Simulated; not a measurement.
**SnBr₃: one change and its effect**

System: SnBr₃, charge −1.
Method of run A: RKS r2SCAN-D4/def2-TZVPD.

The geometry comes from this level: B3LYP-D4/def2-SVPD. Text and figures count atoms from 1; the logs count them from 0 in places.

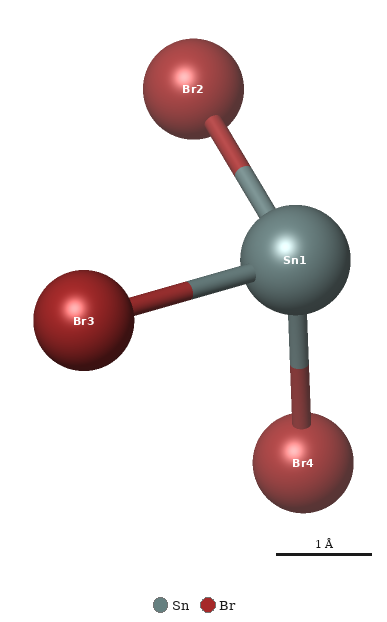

Fig. 1: The input geometry (ball-and-stick view, seen at a tilt; atoms are numbered from 1 in the order of the input). Sticks mark near contacts. Bond lengths as drawn: Br–Sn 2.70 Å.

**Input file, run A**
```yaml
crystal:
  periodic: [false, false, false]
  atoms:
    - {symbol: Sn, position_ang: [-0.004096, 0.005782, 0.974139]}
    - {symbol: Br, position_ang: [2.367981, -0.032408, -0.314652]}
    - {symbol: Br, position_ang: [-1.155493, 2.062875, -0.341782]}
    - {symbol: Br, position_ang: [-1.208391, -2.036249, -0.317706]}
basis:
  gaussian: {orbitals: def2-TZVPD, initial_orbitals: start.molden}
total_charge: -1
hamiltonian: {xc: r2scan, dispersion: d4}
scf: {omitted_lower_state_checks: [starts]}
output: {orbitals: {seedname: orbitals}}
```

Launched with:
```bash
dft run in.yaml --threads 4 --pin off --events-out ev --progress --plain --max-ram 3916MiB
```

Hardware: 4 threads of Arm Neoverse V1, 23 GiB of memory available, shared host.

**Output (run A)**
```
Functional definition: r2SCAN
  parameter k0 = 0.174
  parameter k1 = 0.065
  parameter a1 = 4.9479
  exchange = r2scan_x(k0 = k0, k1 = k1, a1 = a1)
  correlation = r2scan_c
these checks for a lower state are left out or cut short: starts
1664 factors; their error is unknown
mean field evaluation 1: about -215979.2024 eV, gradient 1.1e1 eV
mean field evaluation 2: about -215979.2598 eV, gradient 8.9e-2 eV
mean field evaluation 4: about -215979.2435 eV, gradient 9.8e-5 eV
mean field -215979.24354086 eV, -7937.0908041372 hartree, gradient 1.8e-5 eV, S^2 0.000000; 0 other end points of the search recorded, 0 dependent functions left out
reference -215979.24356507 eV, -7937.0908050272 hartree; 64, 64 occupied and 163, 163 virtual orbitals, 1664 factors
Total energy: -215979.28577558 eV, -7937.0923562346 hartree
Checks for a lower state left out: starts
```

The input of run B differs as follows (lines with − go, lines with + come):
```diff
+magnetization: {spin_polarized: true, initial_magnetization: 2}
```

What does this change do to the results?

With the same method and basis, run B lies 84.7 kcal/mol higher. The HOMO goes from −2.28 to 1.10 eV. The LUMO goes from 1.98 to −2.08 eV. Where the LUMO lies below the HOMO, the two belong to different spins, or the levels aren't filled from the bottom. On the same kind of shared host run B took about 5.3 times as long.

**Output (run B)**
```
Functional definition: r2SCAN
  parameter k0 = 0.174
  parameter k1 = 0.065
  parameter a1 = 4.9479
  exchange = r2scan_x(k0 = k0, k1 = k1, a1 = a1)
  correlation = r2scan_c
these checks for a lower state are left out or cut short: starts
1664 factors; their error is unknown
mean field evaluation 1: about -215975.5225 eV, gradient 8.0e0 eV
mean field evaluation 2: about -215975.5882 eV, gradient 1.1e-1 eV
mean field evaluation 4: about -215975.5726 eV, gradient 2.3e-3 eV
mean field evaluation 8: about -215975.5726 eV, gradient 2.4e-5 eV
mean field -215975.57260992 eV, -7936.9558999134 hartree, gradient 7.8e-6 eV, S^2 2.006394; 0 other end points of the search recorded, 0 dependent functions left out
reference -215975.57266244 eV, -7936.9559018434 hartree; 65, 63 occupied and 162, 164 virtual orbitals, 1664 factors
Total energy: -215975.61487294 eV, -7936.9574530508 hartree
Checks for a lower state left out: starts
```

**The two runs side by side**

```csv
quantity,run A,run B
outcome,converged,converged
total energy (hartree),−7937.092356,−7936.957453
HOMO (eV),−2.28,1.10
LUMO (eV),1.98,−2.08
basis functions,227,227
⟨S²⟩,–,2.006
wall time (shared host),7 s,37 s
```

For run B: The highest filled orbital lies above zero: either the extra electron isn't bound at this level, or the self-interaction error of the functional lifts the level.
